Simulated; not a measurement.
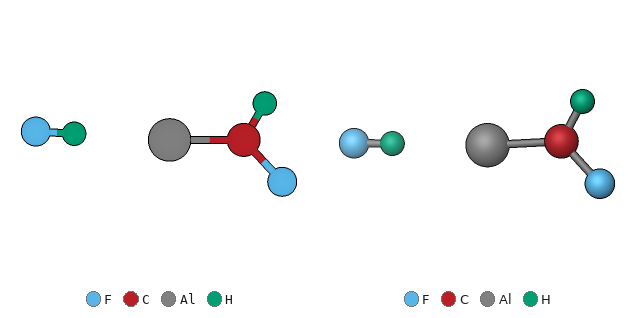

The same structure drawn twice, from different directions.

The species has charge −1 and is a spin singlet. The geometry was computed by an optimisation with PBE0-D4/def2-TZVPD. No frequency run is at hand to confirm it as a minimum.

Description:

The species is CH2AlF2(-). Judged by distances it falls into 2 fragments: CHAlF, HF. All atoms lie on one plane. Coordination: 1 C trigonal planar.

Time and hardware: the PBE0-D4/def2-TZVPD run behind this (6 atoms in its input) took 36 s of wall time on 2 threads of Arm Neoverse V1. The host was shared, and the program was a development build.
